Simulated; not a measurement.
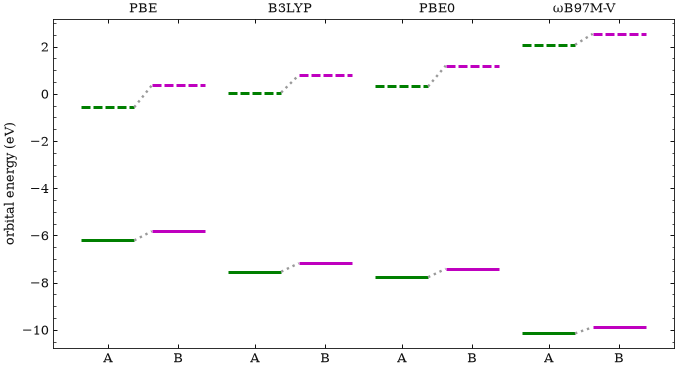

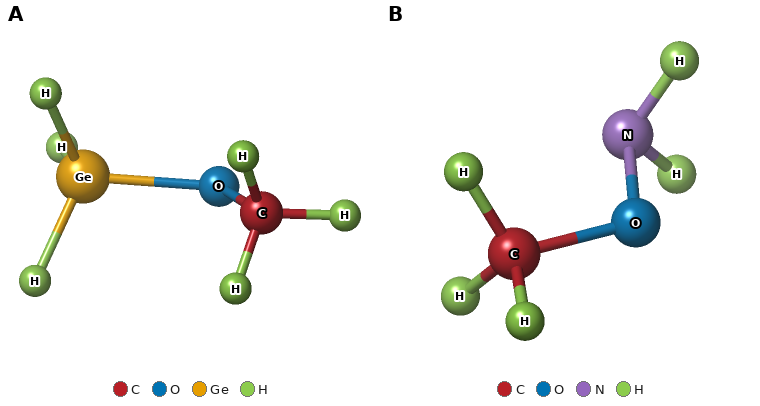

One change: A, CH₆GeO (SMILES C[O][GeH3]), becomes B, CH₅NO (SMILES CON). GeH₃ on O is replaced by NH₂. HOMO (solid) and LUMO (dashed) computed in def2-TZVPP at PBE0-D4/def2-TZVP geometries, both minima by their frequencies, gas phase. Empty levels above zero depend strongly on the basis.

**What does the change do to HOMO and LUMO?**

PBE: the HOMO rises by 0.39 eV, the LUMO rises by 0.93 eV, and the separation goes from 5.64 to 6.18 eV. B3LYP: the HOMO rises by 0.36 eV, the LUMO rises by 0.74 eV, and the separation goes from 7.59 to 7.97 eV. PBE0: the HOMO rises by 0.36 eV, the LUMO rises by 0.88 eV, and the separation goes from 8.08 to 8.61 eV. ωB97M-V: the HOMO rises by 0.26 eV, the LUMO rises by 0.46 eV, and the separation goes from 12.23 to 12.43 eV.

**Do the functionals agree on the effect?**

They agree on the direction for both levels; the HOMO shift lies between 0.26 and 0.39 eV and the LUMO shift between 0.46 and 0.93 eV, while the separations themselves differ by up to 6.6 eV between functionals.
